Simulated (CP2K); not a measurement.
## Inner-shell spectrum of benzaldehyde

Aim: the absorption lines of gas-phase benzaldehyde (O K edge), atom by atom, and how they depend on functional, basis and the core-level correction.

Calculated with CP2K 2026.2; linear-response TDDFT with core-valence separation, all-electron GAPW.

## Step 1: Starting point

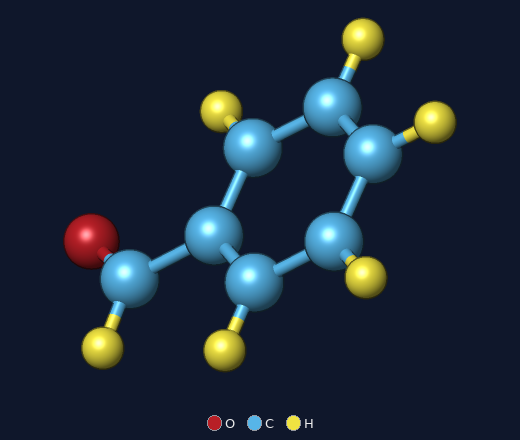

The cell as given, from a free direction (oxygen red, carbon blue, hydrogen yellow).

Bond lengths: O1–C2 1.225 Å, C2–C3 1.477 Å, C3–C4 1.398 Å, C4–C5 1.396 Å, C5–C6 1.396 Å, C6–C7 1.396 Å, C3–C8 1.398 Å, C7–C8 1.395 Å, C2–H9 1.103 Å, C4–H10 1.087 Å, C5–H11 1.087 Å, C6–H12 1.088 Å, C7–H13 1.087 Å, C8–H14 1.088 Å. Angles: O1–C2–C3 122.3°, O1–C2–H9 121.2°, C3–C2–H9 116.5°, C2–C3–C4 119.3°, C2–C3–C8 120.2°, C4–C3–C8 120.5°, C3–C4–C5 119.6°, C3–C4–H10 121.1°, C5–C4–H10 119.4°, C4–C5–C6 120.1°, C4–C5–H11 120.1°, C6–C5–H11 119.8°, C5–C6–C7 120.2°, C5–C6–H12 119.9°.

## Step 2: Relaxing the start structure

The start structure is a rough guess, built from the bonding pattern.

File run.inp:

```
&GLOBAL
  PROJECT mol
  RUN_TYPE GEO_OPT
  PRINT_LEVEL LOW
  PREFERRED_DIAG_LIBRARY SCALAPACK
&END GLOBAL
&MOTION
  &GEO_OPT
    OPTIMIZER BFGS
    MAX_ITER 60
    MAX_FORCE 6.0E-4
    MAX_DR 6.0E-3
    RMS_DR 3.0E-3
  &END GEO_OPT
&END MOTION
&FORCE_EVAL
  &DFT
    BASIS_SET_FILE_NAME BASIS_MOLOPT_UZH
    POTENTIAL_FILE_NAME POTENTIAL_UZH
    CHARGE 0
    &MGRID
      CUTOFF 320
      REL_CUTOFF 40
    &END MGRID
    &SCF
      EPS_SCF 1.0E-6
      MAX_SCF 60
    &END SCF
    &XC
      &XC_FUNCTIONAL PBE
      &END XC_FUNCTIONAL
    &END XC
  &END DFT
  &SUBSYS
    &CELL
      ABC 13 13 13
      PERIODIC XYZ
    &END CELL
    &TOPOLOGY
      &CENTER_COORDINATES
      &END CENTER_COORDINATES
    &END TOPOLOGY
    &COORD
      O     2.818400   -1.466300   -0.134600
      C     2.308300   -0.360000   -0.260000
      C     0.857900   -0.137100   -0.096000
      C     0.340800    1.152100   -0.253000
      C    -1.029700    1.368100   -0.099000
      C    -1.875600    0.301300    0.209700
      C    -1.355900   -0.984500    0.365700
      C     0.012900   -1.206600    0.213100
      H     2.917400    0.526600   -0.503400
      H     0.988800    1.990600   -0.493300
      H    -1.440900    2.367600   -0.219300
      H    -2.943100    0.471800    0.329200
      H    -2.016500   -1.814000    0.606200
      H     0.417200   -2.209400    0.334900
    &END COORD
    &KIND O
      BASIS_SET TZV2P-MOLOPT-PBE-GTH-q6
      POTENTIAL GTH-PBE-q6
    &END KIND
    &KIND C
      BASIS_SET TZV2P-MOLOPT-PBE-GTH-q4
      POTENTIAL GTH-PBE-q4
    &END KIND
    &KIND H
      BASIS_SET TZV2P-MOLOPT-PBE-GTH-q1
      POTENTIAL GTH-PBE-q1
    &END KIND
  &END SUBSYS
&END FORCE_EVAL
```

Command:

```sh
$ OMP_NUM_THREADS=4 cp2k.psmp -i run.inp -o run.out
```

Numbers of over 12 decimals in the logs are rounded to 6 here.

The log of the run:

```text
 [... set-up and first SCF ...]
    19 DIIS/Diag.  0.15E-05    0.8     0.00000088       -59.3877654136 -5.12E-13
  *** SCF run converged in    19 steps ***
  Electronic density on regular grids:        -39.9999999940        0.0000000060
  Core density on regular grids:               39.9999999972       -0.0000000028
  Total charge density on r-space grids:        0.0000000032
  Total charge density g-space grids:           0.0000000032
  Overlap energy of the core charge distribution:               3.58925e-06
[...]
Total charge density on r-space grids:        0.0000000556
  Total charge density g-space grids:           0.0000000556
  Overlap energy of the core charge distribution:               3.26219e-06
  Self energy of the core charge distribution:               -143.301504
  Core Hamiltonian energy:                                     43.860990
  Hartree energy:                                              57.805954
  Exchange-correlation energy:                                -17.754423
  Total energy:                                               -59.388980
 ENERGY| Total FORCE_EVAL ( QS ) energy [hartree]            -59.388980
```

Elapsed: 2.1 min, on 4 threads of Arm Neoverse V2, shared host; peak memory 1.2 GiB.

The optimisation converged. Bond lengths (Å): O1–C2 1.227, C2–C3 1.480, C3–C4 1.404, C3–C8 1.406, C4–C5 1.396, C5–C6 1.399, C6–C7 1.402, C7–C8 1.392, C–H 1.090 to 1.119.

## Step 3: O K edge, PBEh(45%), aug-cc-pVDZ

One atom of each bonding pattern is excited: O1 (bonded to C).

File run.inp:

```
&GLOBAL
  PROJECT mol
  RUN_TYPE ENERGY
  PRINT_LEVEL LOW
  PREFERRED_DIAG_LIBRARY SCALAPACK
&END GLOBAL
&FORCE_EVAL
  &DFT
    BASIS_SET_FILE_NAME EMSL_BASIS_SETS
    POTENTIAL_FILE_NAME POTENTIAL
    AUTO_BASIS RI_XAS MEDIUM
    CHARGE 0
    &MGRID
      CUTOFF 300
      REL_CUTOFF 50
      NGRIDS 5
    &END MGRID
    &QS
      METHOD GAPW
    &END QS
    &POISSON
      PERIODIC NONE
      PSOLVER WAVELET
    &END POISSON
    &SCF
      SCF_GUESS ATOMIC
      EPS_SCF 1.0E-07
      MAX_SCF 60
    &END SCF
    &XC
      &XC_FUNCTIONAL
        &HYB_GGA_XC_PBEH
          _BETA 0.45
        &END HYB_GGA_XC_PBEH
      &END XC_FUNCTIONAL
      &HF
        FRACTION 0.45
        &MEMORY
          MAX_MEMORY 6000
        &END MEMORY
      &END HF
    &END XC
    &XAS_TDP
      &DONOR_STATES
        DEFINE_EXCITED BY_INDEX
        ATOM_LIST 1
        STATE_TYPES 1s
        N_SEARCH 8
        LOCALIZE
      &END DONOR_STATES
      TAMM_DANCOFF T
      N_EXCITED 30
      GRID O 150 200
      &KERNEL
        RI_REGION 3
        &XC_FUNCTIONAL
          &HYB_GGA_XC_PBEH
            _BETA 0.45
          &END HYB_GGA_XC_PBEH
        &END XC_FUNCTIONAL
        &EXACT_EXCHANGE
          FRACTION 0.45
        &END EXACT_EXCHANGE
      &END KERNEL
    &END XAS_TDP
    &LOCALIZE
    &END LOCALIZE
  &END DFT
  &SUBSYS
    &CELL
      ABC 14 14 14
      PERIODIC NONE
    &END CELL
    &TOPOLOGY
      &CENTER_COORDINATES
      &END CENTER_COORDINATES
    &END TOPOLOGY
    &COORD
      O     2.874005   -1.455282   -0.131033
      C     2.312614   -0.371203   -0.254564
      C     0.858758   -0.145451   -0.093613
      C     0.334853    1.147680   -0.252291
      C    -1.034973    1.372187   -0.101035
      C    -1.884339    0.304727    0.208487
      C    -1.365931   -0.988880    0.366024
      C    -0.000673   -1.214020    0.215740
      H     2.901109    0.546341   -0.507232
      H     1.006247    1.974121   -0.493758
      H    -1.442974    2.375427   -0.222868
      H    -2.954102    0.478691    0.326812
      H    -2.033924   -1.815790    0.606366
      H     0.429329   -2.208547    0.332965
    &END COORD
    &KIND O
      BASIS_SET aug-cc-pVDZ
      POTENTIAL ALL
    &END KIND
    &KIND C
      BASIS_SET aug-cc-pVDZ
      POTENTIAL ALL
    &END KIND
    &KIND H
      BASIS_SET aug-cc-pVDZ
      POTENTIAL ALL
    &END KIND
  &END SUBSYS
&END FORCE_EVAL
```

The log of the run:

```text
[banner, memory and clock lines left out]
 [... set-up lines ...]
 [... banner ...]
 TOTAL NUMBERS AND MAXIMUM NUMBERS
  Total number of            - Atomic kinds:                                   3
                             - Atoms:                                         14
                             - Shell sets:                                    94
                             - Shells:                                       102
                             - Primitive Cartesian functions:                178
                             - Cartesian basis functions:                    254
                             - Spherical basis functions:                    238
  Maximum angular momentum of the orbital basis functions:                     2
 SCF PARAMETERS         Density guess:                                    ATOMIC
                        max_scf:                                              60
                        max_scf_history:                                       0
                        max_diis:                                              4
                        eps_scf:                                        1.00E-07
                        eps_scf_history:                                0.00E+00
                        eps_diis:                                       1.00E-01
                        eps_eigval:                                     1.00E-05
                        level_shift [a.u.]:                             0.000000
                        Mixing method:                           DIRECT_P_MIXING
                        No outer SCF
 Extrapolation method: initial_guess
 Number of electrons:                                                         56
 Number of occupied orbitals:                                                 28
 Number of molecular orbitals:                                                28
 Number of orbital functions:                                                238
 Number of independent orbital functions:                                    238
 SCF WAVEFUNCTION OPTIMIZATION
  Step     Update method      Time    Convergence         Total energy    Change
     1 P_Mix/Diag. 0.40E+00   13.6     4.74608594      -347.6246181019 -3.48E+02
     2 P_Mix/Diag. 0.40E+00    2.8     2.67827228      -346.3759265897  1.25E+00
     3 P_Mix/Diag. 0.40E+00    2.7     1.55304300      -345.8099663811  5.66E-01
     4 P_Mix/Diag. 0.40E+00    2.7     0.91599020      -345.5395551578  2.70E-01
     5 P_Mix/Diag. 0.40E+00    2.7     0.54310213      -345.4029949011  1.37E-01
     6 P_Mix/Diag. 0.40E+00    2.8     0.32293438      -345.3305940923  7.24E-02
     7 P_Mix/Diag. 0.40E+00    2.8     0.19214342      -345.2907045275  3.99E-02
     8 P_Mix/Diag. 0.40E+00    2.8     0.11429355      -345.2680996847  2.26E-02
     9 P_Mix/Diag. 0.40E+00    2.7     0.06794534      -345.2550372876  1.31E-02
    10 DIIS/Diag.  0.80E-03    2.8     0.05809205      -345.2473898402  7.65E-03
    11 DIIS/Diag.  0.10E-03    2.8     0.00030980      -345.2362175726  1.12E-02
    12 DIIS/Diag.  0.15E-04    2.8     0.00011895      -345.2362175928 -2.02E-08
    13 DIIS/Diag.  0.13E-04    2.8     0.00003135      -345.2362175934 -5.46E-10
    14 DIIS/Diag.  0.68E-05    2.8     0.00000840      -345.2362175936 -1.76E-10
    15 DIIS/Diag.  0.54E-05    2.8     0.00000503      -345.2362175936 -1.03E-11
    16 DIIS/Diag.  0.59E-06    2.7     0.00000103      -345.2362175936 -1.30E-11
    17 DIIS/Diag.  0.43E-06    2.7     0.00000047      -345.2362175936  5.68E-13
    18 DIIS/Diag.  0.17E-06    2.7     0.00000018      -345.2362175936 -5.68E-13
    19 DIIS/Diag.  0.90E-07    2.8     0.00000010      -345.2362175936  1.14E-13
    20 DIIS/Diag.  0.47E-07    2.7     0.00000005      -345.2362175936  2.84E-13
  *** SCF run converged in    20 steps ***
  Electronic density on regular grids:        -41.1155974932       14.8844025068
  Core density on regular grids:               56.0000000000       -0.0000000000
  Hard and soft densities (Lebedev):         -341.5110137054     -326.6266106105
  Total Rho_soft + Rho1_hard - Rho1_soft      -56.0000005881
  Total charge density (r-space):              -0.0000005881
  Total Rho_soft + Rho0_soft (g-space):        -0.0000006778
  Overlap energy of the core charge distribution:               1.29166e-05
  Self energy of the core charge distribution:               -285.162190
  Core Hamiltonian energy:                                    -55.159638
  Hartree energy:                                             107.989925
  Exchange-correlation energy:                                -10.906531
  Hartree-Fock Exchange energy:                               -20.960823
  GAPW| Exc from hard and soft atomic rho1:                   -16.496043
  GAPW| local Eh = 1 center integrals:                        -64.540930
  Total energy:                                              -345.236218
  !===========================================================================!
  !                              XAS TDP                                      !
  !    Starting TDDFPT driven X-rays absorption spectroscopy calculations     !
  !===========================================================================!
  # Create and initialize the XAS_TDP environment
 LOCALIZE| The spread relative to a set of orbitals is computed
 LOCALIZE| Orbitals to be localized: Those with index between          1 and        8
 LOCALIZE| Spread defined by the Berry phase operator
 LOCALIZE| Optimal unitary transformation generated by Jacobi algorithm
  XAS_TDP| Reference calculation: Restricted Closed-Shell Kohn-Sham
  XAS_TDP| Tamm-Dancoff Approximation (TDA): On
  XAS_TDP| Transition Dipole Representation: VELOCITY
  XAS_TDP| EPS_PGF_XAS: 1.0E-05 (= EPS_PGF_ORB)
  XAS_TDP| EPS_FILTER: 1.0E-10
  XAS_TDP| Radial Grid(s) Info: Kind,  na,  nr
                                   O, 150, 200
  XAS_TDP| RI Region's Radius:  3.00 Ang
  XAS_TDP| XC Kernel Functional(s) used for the kernel:
 [... set-up lines ...]
  XAS_TDP| Exact Exchange Kernel: Yes
  EXACT_EXCHANGE| Scale: 0.450
  EXACT_EXCHANGE| Potential : Coulomb
  EXACT_EXCHANGE| EPS_SCREENING: 1.0E-08
  XAS_TDP| Overlap matrix occupation:  1.00
  # Localizing core orbitals for better identification
    Spread Functional     sum_in -w_i ln(|z_in|^2)    sum_in w_i(1-|z_in|^2)
                          sum_in w_i(1-|z_in|^2)/n
    Initial Spread (Berry) :                 3.9397792024        3.8812024183
                                             0.4851503023
    Localization by iterative Jacobi rotation
    Localization  for spin   1 converged in      3 iterations
    Spread Functional     sum_in -w_i ln(|z_in|^2)    sum_in w_i(1-|z_in|^2)
                          sum_in w_i(1-|z_in|^2)/n
    Total Spread (Berry) :                   0.7425859940        0.7419217936
                                             0.0927402242
  # Diagonalize localized MOs wrt the KS matrix in the subspace of each excited
    atom for better donor state identification.
  # Assign the relevant subset of the    8  lowest energy MOs to excited atoms
                    Associated    Associated        Distance to   MO spread (Ang^2)
  Spin  MO index    atom index     atom kind    MO center (Ang)   -w_i ln(|z_ij|^2)
     1         1             1             O          1.291E-04           1.498E-02
  # Integrating the xc kernel on the atomic grids ...
      Excited atom, natoms in RI_REGION:
                 1                    6
  # Computing the RI 3-center Coulomb integrals ...
  # Computing the RI 3-center Exchange integrals for batch    1(/   1) of 1 atoms of kind: O
  # Start of calculations for donor state of type 1s for atom   1 of kind O
    The following localized MO(s) have been associated with the donor state(s)
    based on the overlap with the components of a minimal STO basis:
                                             Spin   MO index     overlap(sum)
                                                1          1          0.99575
    The next best overlap for spin 1 is 0.00000 for MO with index    1
    Mulliken population analysis retricted to the associated MO(s) yields:
                                                  Spin  MO index     charge
                                                     1         1      0.996
    Calculations done:
    First singlet XAS excitation energy (eV):                526.110205
  !===========================================================================!
  !     End of TDDFPT driven X-rays absorption spectroscopy calculations      !
  !===========================================================================!
 ENERGY| Total FORCE_EVAL ( QS ) energy [hartree]           -345.236218
```

The job ended after 71 s (4 threads; peak memory 3.3 GiB; 3.6 min of CPU time).

238 basis functions. The leading line of an atom is its first one with 35 % of the strongest within 2.5 eV of its lowest line over the strength cut. The first lines with a strength over 0.0015, states within 0.01 eV together:

```
            atom  energy (eV)  states  strength, one atom
O1 (bonded to C)       526.11       1              0.0423
                       531.82       1              0.0029
                       533.62       1              0.0035
                       534.34       1              0.0026
                       534.43       1              0.0020
                       535.00       1              0.0031
                       535.49       2              0.0028
```

On this uncorrected scale the thresholds (GW2X ionisation energy less its shift, from the run below) lie at O1 533.1 eV; lines above them are discretised continuum.

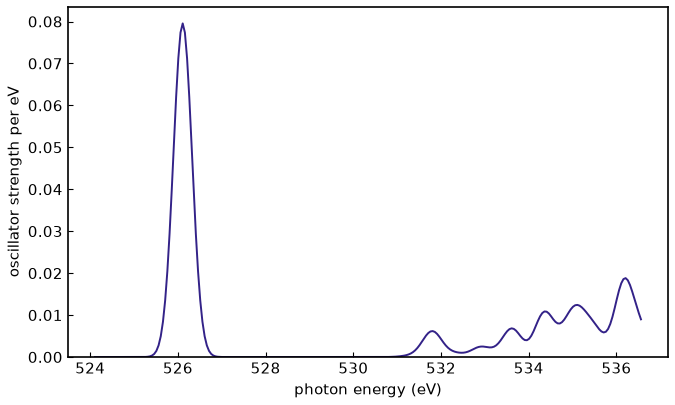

The O K spectrum of all atoms, Gaussian full width 0.5 eV.

## Step 4: GW2X correction, O K edge

Changed: GW2X switched on. The orbitals of the earlier run with this functional and basis are copied in, so most of the SCF is skipped.

Changes to run.inp since step 3:

```diff
@@ -25,3 +25,3 @@
     &SCF
-      SCF_GUESS ATOMIC
+      SCF_GUESS RESTART
       EPS_SCF 1.0E-07
@@ -64,2 +64,4 @@
       &END KERNEL
+      &GW2X
+      &END GW2X
     &END XAS_TDP
```

The log of the run:

```text
 [... SCF ...]
 Total energy:                                              -345.236218
 [...]
  # Start of calculations for donor state of type 1s for atom   1 of kind O
    The following localized MO(s) have been associated with the donor state(s)
    based on the overlap with the components of a minimal STO basis:
                                             Spin   MO index     overlap(sum)
                                                1          1          0.99575
    The next best overlap for spin 1 is 0.00000 for MO with index    1
    Mulliken population analysis retricted to the associated MO(s) yields:
                                                  Spin  MO index     charge
                                                     1         1      0.996
    - GW2X correction for donor MO with spin  1 and MO index    1:
                             iteration                convergence (eV)
                                     1                       15.810485
                                     2                        5.800029
                                     3                        0.230032
                                     4                        0.000276
      Final GW2X shift for this donor MO (eV):   4.681052
    Calculations done:
    First singlet XAS excitation energy (eV):                530.791258
    Ionization potentials for XPS (GW2X):                    537.744583
  !===========================================================================!
  !     End of TDDFPT driven X-rays absorption spectroscopy calculations      !
  !===========================================================================!
 ENERGY| Total FORCE_EVAL ( QS ) energy [hartree]           -343.452427
```

Wall time 21 s (4 threads); peak memory 3.3 GiB; 65 s of CPU time.

The closing ENERGY line (-343.452 Ha) differs from the SCF total energy (-345.236 Ha); it is printed after the GW2X step and isn't used here.

Against PBEh(45%) in aug-cc-pVDZ, the leading line moves by +4.68 eV, to 530.79 eV.

```
atom  GW2X shift (eV)  core ionisation energy (eV)  leading line (eV)  term value (eV)
  O1             4.68                       537.74             530.79             6.95
```

## Step 5: Another functional, O K edge

Changed: functional from PBEh(45%) to PBE0.

Changes to run.inp since step 3:

```diff
@@ -32,3 +32,2 @@
         &HYB_GGA_XC_PBEH
-          _BETA 0.45
         &END HYB_GGA_XC_PBEH
@@ -36,3 +35,3 @@
       &HF
-        FRACTION 0.45
+        FRACTION 0.25
         &MEMORY
@@ -57,3 +56,2 @@
           &HYB_GGA_XC_PBEH
-            _BETA 0.45
           &END HYB_GGA_XC_PBEH
@@ -61,3 +59,3 @@
         &EXACT_EXCHANGE
-          FRACTION 0.45
+          FRACTION 0.25
         &END EXACT_EXCHANGE
```

The log of the run:

```text
 [... SCF ...]
 Total energy:                                              -345.211789
 [...]
  # Start of calculations for donor state of type 1s for atom   1 of kind O
    The following localized MO(s) have been associated with the donor state(s)
    based on the overlap with the components of a minimal STO basis:
                                             Spin   MO index     overlap(sum)
                                                1          1          0.99496
    The next best overlap for spin 1 is 0.00000 for MO with index    1
    Mulliken population analysis retricted to the associated MO(s) yields:
                                                  Spin  MO index     charge
                                                     1         1      0.995
    Calculations done:
    First singlet XAS excitation energy (eV):                518.353800
  !===========================================================================!
  !     End of TDDFPT driven X-rays absorption spectroscopy calculations      !
  !===========================================================================!
 ENERGY| Total FORCE_EVAL ( QS ) energy [hartree]           -345.211789
```

Elapsed: 69 s, on 4 threads; peak memory 3.2 GiB.

Against PBEh(45%) in aug-cc-pVDZ, the leading line moves by -7.76 eV, to 518.35 eV; the strength of O1's goes from 0.0423 to 0.0334. The next line of O1 over the strength cut lies 3.85 eV higher, against 5.71.

(Continued in part 2 of 2.)

[Banner, clock and machine lines of the logs are left out without a mark of their own.]

[Logs are printed without paths, hosts, clocks, repeated set-up lines and the standing remarks that a program may print on its own settings, such as how far it seeks lower states.]

[Hosts, paths, dates, database ids (printed as entryN), source tags and the programs' standing remarks are cut or masked in the printed files.]
